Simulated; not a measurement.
BiTeBr (2H monolayer (Janus)), computed twice by G0W0.

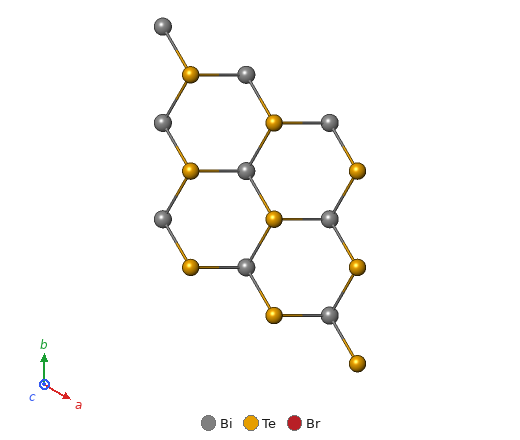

The structure (bismuth grey, tellurium orange, bromine red). Br lies hidden behind other atoms in this view. 3×3×1 cells are drawn.

The cell holds 3 atoms: 1 Bi, 1 Te and 1 Br. Its edges and angles: a = 4.228 Å, b = 4.228 Å, c = 30.900 Å, α = 90.0°, β = 90.0°, γ = 120.0°. Vacuum lies along c.

```xyz
3
Lattice="4.2284 0.0000 0.0000 -2.1142 3.6619 0.0000 0.0000 0.0000 30.9000" Properties=species:S:1:pos:R:3
Bi    0.0000    2.4413   15.5279
Te    2.1142    1.2206   17.3754
Br    2.1142    1.2206   13.5246
```

The structure was relaxed with PBE. The runs that relaxed it are not among those shown. Spin-orbit coupling is left out unless a run names it. PAW set soft_2, made with PBE.

The first (start PBE, 6×6×1 mesh, 636 empty bands, screening to 70 eV; 8 threads of Arm Neoverse V2, shared host) gave, on its mesh: starting gap 1.86 eV, G0W0 gap 2.77 eV, mean of 1 + 4πα/V (set by the cell height) 2.37, 4.7 min.

The second gave: starting gap 1.86 eV, G0W0 gap 2.60 eV, mean of 1 + 4πα/V (set by the cell height) 2.43, 16 s.

**Question.** What was changed in the input? Choose among start, files, mesh, bands and cutoff, frequency model or another key.

Changed: empty bands from 636 to 104 and screening cutoff (eV) from 70.0 to 21.0. The starting gap stayed, which rules out the functional and points to the GW step. Other changes could give like numbers; this is the one that was made.

Limits: not at the basis limit; coarse mesh for a sheet; no spin-orbit coupling.

[Paths, hosts, dates, memory and timing lines, banners, echoed tables and standing remarks are left out of the program output.]

[Logs are printed without paths, hosts, clocks, repeated set-up lines and the standing remarks that a program may print on its own settings, such as how far it seeks lower states.]

[Runs of the session that timed out or met a known fault of the program may be left out.]

[Cells called generated may have been cut or substituted from an entry of the Crystallography Open Database or the Materials Project.]

[Hosts, paths, dates, database ids (printed as entryN), source tags and the programs' standing remarks are cut or masked in the printed files.]
